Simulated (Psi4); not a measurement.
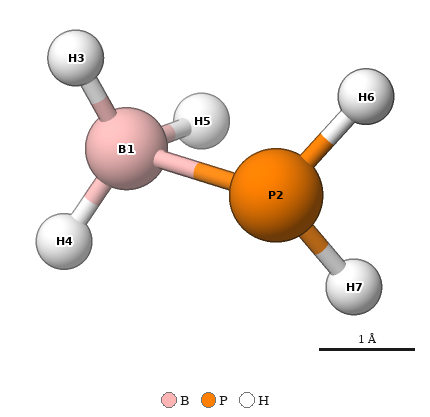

**Figure 1.** The structure as given in the input (ball-and-stick view, seen at a tilt; atoms are numbered from 1 in the order of the input).

Single-point calculation of BPH₅ (charge −1)

- system: BPH₅, charge −1, SMILES [BH3-]P
- method: wB97X-D/6-31G**, RKS (Psi4 1.11)

The geometry was optimised with wB97X-D/6-31G**.

The input (bh5p.inp)
```
memory 1600 MB

molecule {
  -1 1
  B     -0.521681    -0.667612    -0.219890
  P      0.690724     0.354518     0.918445
  H     -1.612894    -0.706450     0.277408
  H      0.000141    -1.695558    -0.552443
  H     -0.388112     0.246012    -1.049220
  H      0.257045     1.672755     1.171977
  H      1.930069     0.646852     0.311263
  units angstrom
  symmetry c1
}

set globals {
  basis     6-31G**
  reference rks
}

result, w = energy("wb97x-d", return_wfn=True)
```

Run on 1 thread of Intel Xeon (Granite Rapids), 16 GiB of memory available, shared host.

Run as:
```bash
psi4 -n 1 bh5p.inp bh5p.out
```

The program's output
```
Psi4 1.11 release

   => Loading Basis Set <=

    Name: 6-31G**
    Role: ORBITAL
    Keyword: BASIS

   => WB97X-D: Empirical Dispersion <=

    Chai and Head-Gordon Dispersion Correction

        s6 =       1.000000

         ---------------------------------------------------------
                                   SCF
                              RKS Reference
                        1 Threads,   1525 MiB Core
         ---------------------------------------------------------

  ==> Geometry <==

    Molecular point group: c1
    Full point group: C1

    Geometry (in Angstrom), charge = -1, multiplicity = 1:

       Center              X                  Y                   Z               Mass
    ------------   -----------------  -----------------  -----------------  -----------------
         B           -0.858515182092    -0.748333524117    -0.776799160177    11.009305360000
         P            0.353889817908     0.273796475883     0.361535839823    30.973761998420
         H           -1.949728182092    -0.787171524117    -0.279501160177     1.007825032230
         H           -0.336693182092    -1.776279524117    -1.109352160177     1.007825032230
         H           -0.724946182092     0.165290475883    -1.606129160177     1.007825032230
         H           -0.079789182092     1.592033475883     0.615067839823     1.007825032230
         H            1.593234817908     0.566130475883    -0.245646160177     1.007825032230

  Running in c1 symmetry.

  Rotational constants: A =      2.29904  B =      0.37614  C =      0.36319 [cm^-1]
  Rotational constants: A =  68923.46656  B =  11276.46856  C =  10888.22421 [MHz]
  Nuclear repulsion =   51.623057174668808

  Charge       = -1
  Multiplicity = 1
  Electrons    = 26
  Nalpha       = 13
  Nbeta        = 13

  ==> Algorithm <==

  SCF Algorithm Type is DF.
  DIIS enabled.
  MOM disabled.
  Fractional occupation disabled.
  Guess Type is SAD.
  Energy threshold   = 1.00e-06
  Density threshold  = 1.00e-06
  Integral threshold = 1.00e-12

  ==> Primary Basis <==

  Basis Set: 6-31G**
    Blend: 6-31G**
    Number of shells: 29
    Number of basis functions: 59
    Number of Cartesian functions: 59
    Spherical Harmonics?: false
    Max angular momentum: 2

  ==> DFT Potential <==

   => LibXC <=

    Version 7.1.2

   => Composite Functional: WB97X-D <=

    wB97X-D Hyb-GGA Exchange-Correlation Functional

    Deriv               =              1
    GGA                 =           TRUE
    Meta                =          FALSE

    Exchange Hybrid     =           TRUE
    MP2 Hybrid          =          FALSE

   => Exchange-Correlation Functionals <=

    1.0000   wB97X-D range-separated functional

   => Exact (HF) Exchange <=

    0.7780            HF,LR [omega = 0.2000]
    0.2220               HF

   => LibXC Density Thresholds  <==

    XC_HYB_GGA_XC_WB97X_D:  1.00E-14

   => Molecular Quadrature <=

    Radial Scheme          =       TREUTLER
    Pruning Scheme         =           NONE
    Nuclear Scheme         =       TREUTLER

    Blocking Scheme        =         OCTREE
    BS radius alpha        =              1
    Pruning alpha          =              1
    Radial Points          =             75
    Spherical Points       =            302
    Total Points           =         151589
    Total Blocks           =           1171
    Max Points             =            256
    Max Functions          =             59
    Weights Tolerance      =       1.00E-15

   => Loading Basis Set <=

    Name: (6-31G** AUX)
    Role: JKFIT
    Keyword: DF_BASIS_SCF

  ==> Integral Setup <==

  DFHelper Memory: AOs need 0.028 GiB; user supplied 0.895 GiB.
  SCF_SUBTYPE=INCORE selected. In-core MEM_DF algorithm will be used.
  Using in-core AOs.

  ==> MemDFJK: Density-Fitted J/K Matrices <==

    J tasked:                   Yes
    K tasked:                   Yes
    wK tasked:                  Yes
    Omega:                2.000E-01
    Memory [MiB]:               916
    Algorithm:                 Core
    Schwarz Cutoff:           1E-12
    Mask sparsity (%):       0.0000
    Fitting Condition:        1E-10

   => Auxiliary Basis Set <=

  Basis Set: (6-31G** AUX)
    Blend: CC-PVDZ-JKFIT
    Number of shells: 105
    Number of basis functions: 336
    Number of Cartesian functions: 336
    Spherical Harmonics?: false
    Max angular momentum: 3

  Cached 100.0% of DFT collocation blocks in 0.222 [GiB].

  Minimum eigenvalue in the overlap matrix is 9.7091466591E-03.
  Reciprocal condition number of the overlap matrix is 1.6048986561E-03.
    Using symmetric orthogonalization.

  ==> Pre-Iterations <==

  SCF Guess: Superposition of Atomic Densities via on-the-fly atomic UHF (no occupation information).

   -------------------------
    Irrep   Nso     Nmo
   -------------------------
     A         59      59
   -------------------------
    Total      59      59
   -------------------------

  ==> Iterations <==

                           Total Energy        Delta E     RMS |[F,P]|

   @DF-RKS iter SAD:  -368.55549815156047   -3.68555e+02   0.00000e+00
   @DF-RKS iter   1:  -369.04530432211959   -4.89806e-01   6.88958e-03 DIIS/ADIIS
   @DF-RKS iter   2:  -369.12959663414955   -8.42923e-02   4.34371e-03 DIIS/ADIIS
   @DF-RKS iter   3:  -369.17218741059969   -4.25908e-02   2.64616e-04 DIIS/ADIIS
   @DF-RKS iter   4:  -369.17244017817256   -2.52768e-04   8.23122e-05 DIIS
   @DF-RKS iter   5:  -369.17246894406043   -2.87659e-05   2.06650e-05 DIIS
   @DF-RKS iter   6:  -369.17247050271334   -1.55865e-06   5.51852e-06 DIIS
   @DF-RKS iter   7:  -369.17247061509403   -1.12381e-07   8.65994e-07 DIIS
  Energy and wave function converged.

  ==> Post-Iterations <==

   Electrons on quadrature grid:
      Ntotal   =   25.9999923545 ; deviation = -7.646e-06

    Orbital Energies [Eh]
    ---------------------

    Doubly Occupied:

       1A    -76.995366     2A     -6.579849     3A     -6.430263
       4A     -4.579815     5A     -4.577166     6A     -4.572439
       7A     -0.511558     8A     -0.361007     9A     -0.266167
      10A     -0.188076    11A     -0.180834    12A     -0.169576
      13A     -0.042050

    Virtual:

      14A      0.335127    15A      0.365114    16A      0.372223
      17A      0.433529    18A      0.454570    19A      0.456659
      20A      0.570877    21A      0.573332    22A      0.610671
      23A      0.675691    24A      0.733250    25A      0.743566
      26A      0.775320    27A      0.972962    28A      0.978651
      29A      1.032357    30A      1.036016    31A      1.088502
      32A      1.166332    33A      1.219091    34A      1.223693
      35A      1.295496    36A      1.371449    37A      1.453029
      38A      1.596412    39A      1.700880    40A      2.007033
      41A      2.030544    42A      2.088050    43A      2.308331
      44A      2.351516    45A      2.379044    46A      2.457041
      47A      2.512885    48A      2.619584    49A      2.679344
      50A      2.684066    51A      2.897312    52A      2.938084
      53A      2.978911    54A      3.109047    55A      3.306776
      56A      3.533451    57A      3.533911    58A      3.874009
      59A      3.966340

    Final Occupation by Irrep:
              A
    DOCC [    13 ]
    NA   [    13 ]
    NB   [    13 ]

  @DF-RKS Final Energy:  -369.17247061509403

   => Energetics <=

    Nuclear Repulsion Energy =             51.6230571746688085
    One-Electron Energy =                -616.4253214209722955
    Two-Electron Energy =                 216.5113673301739254
    DFT Exchange-Correlation Energy =     -20.8798955043208494
    Empirical Dispersion Energy =          -0.0016781946436281
    VV10 Nonlocal Energy =                  0.0000000000000000
    Total Energy =                       -369.1724706150940278

Computation Completed

Properties will be evaluated at   0.000000,   0.000000,   0.000000 [a0]

Properties computed using the SCF density matrix

 Multipole Moments:

 ------------------------------------------------------------------------------------
     Multipole            Electronic (a.u.)      Nuclear  (a.u.)        Total (a.u.)
 ------------------------------------------------------------------------------------

 L = 1.  Multiply by 2.5417464519 to convert [e a0] to [Debye]
 Dipole X            :          1.5031438           -0.9111325            0.5920113
 Dipole Y            :          0.4828416            0.2367504            0.7195920
 Dipole Z            :          2.3462611           -2.0532233            0.2930377
 Magnitude           :                                                    0.9768117

 ------------------------------------------------------------------------------------

	total time  =          2 seconds =       0.03 minutes

    Psi4 run time: 0:00:02.16
```

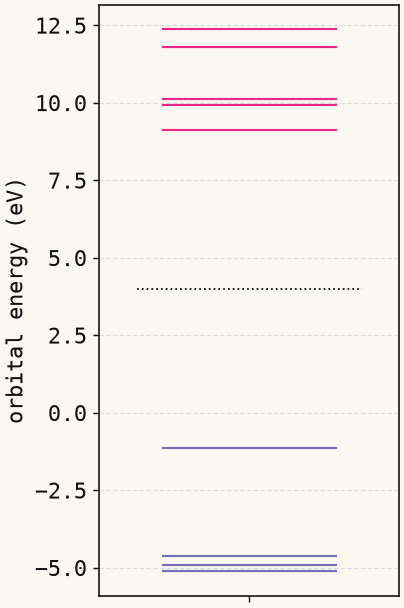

**Figure 2.** Orbital energies near the frontier; the dotted line parts filled from empty levels, and levels within 0.02 eV of each other stand side by side. Highest filled −1.14 eV, lowest empty 9.12 eV, 10.26 eV apart.

Results in brief

```csv
quantity,value
outcome,converged
total energy,−369.172471 hartree
dispersion energy,−0.001678 hartree
basis functions,59
HOMO,−1.14 eV
LUMO,9.12 eV
wall time,3 s
peak memory,0.46 GiB
```
